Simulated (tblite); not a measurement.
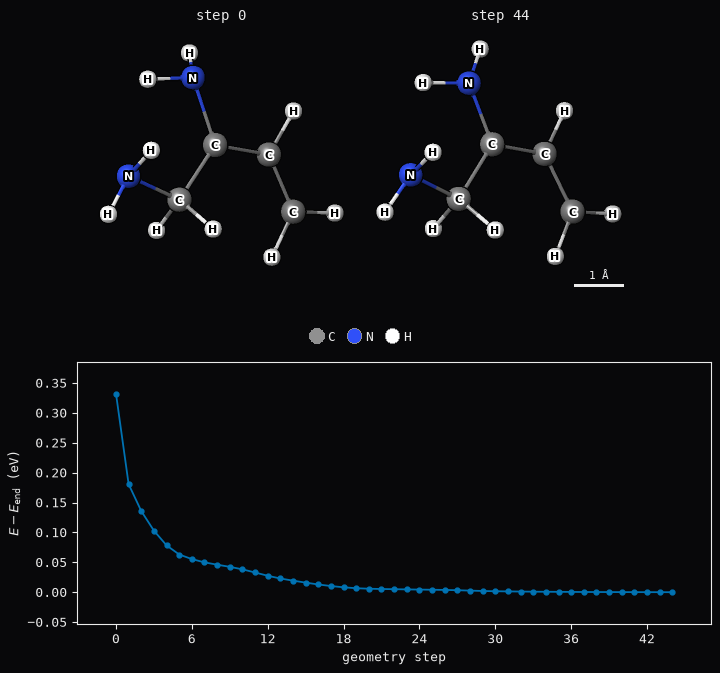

First and last geometry of a relaxation of C4H9N2 (multiplicity 2), with the history of the run. The picture is a ball-and-stick view, seen from a free direction.

Method: GFN2-xTB geometry optimisation, gas phase (tblite). 

Read the history and describe the run.

Answer. It converged. After 44 geometry steps the energy has fallen by 0.332 eV. The largest move after the best rigid fit is that of an H atom, 0.31 Å. Largest moves by element: H 0.31 Å, N 0.13 Å, C 0.07 Å. Some distances before and after: C–N 1.488 → 1.381 Å, C–C 1.431 → 1.389 Å, C–C 1.347 → 1.366 Å, H–N 1.026 → 1.010 Å. Bond angles that change, for instance: H–N–H 107.3° → 115.6°, C–N–H 108.0° → 113.7°, N–C–H 108.8° → 113.0°.

| step | E − E(0), eV |
| --- | --- |
| 0 | 0.0000 |
| 1 | -0.1516 |
| 2 | -0.1966 |
| 3 | -0.2294 |
| 4 | -0.2540 |
| 5 | -0.2693 |
| 6 | -0.2769 |
| 7 | -0.2825 |
| 8 | -0.2863 |
| 9 | -0.2899 |
| 10 | -0.2941 |
| 12 | -0.3049 |
| 14 | -0.3130 |
| 15 | -0.3163 |
| 17 | -0.3220 |
| 19 | -0.3257 |
| 21 | -0.3270 |
| 23 | -0.3277 |
| 24 | -0.3280 |
| 26 | -0.3286 |
| 28 | -0.3297 |
| 30 | -0.3308 |
| 31 | -0.3310 |
| 33 | -0.3315 |
| 35 | -0.3318 |
| 37 | -0.3320 |
| 39 | -0.3322 |
| 40 | -0.3322 |
| 42 | -0.3323 |
| 44 | -0.3324 |

The GFN2-xTB geometry optimisation behind this (15 atoms in its input) took 0.2 s (wall time) on one thread of Arm Neoverse V1, with a peak memory of 0.18 GiB. The host was shared with other jobs.
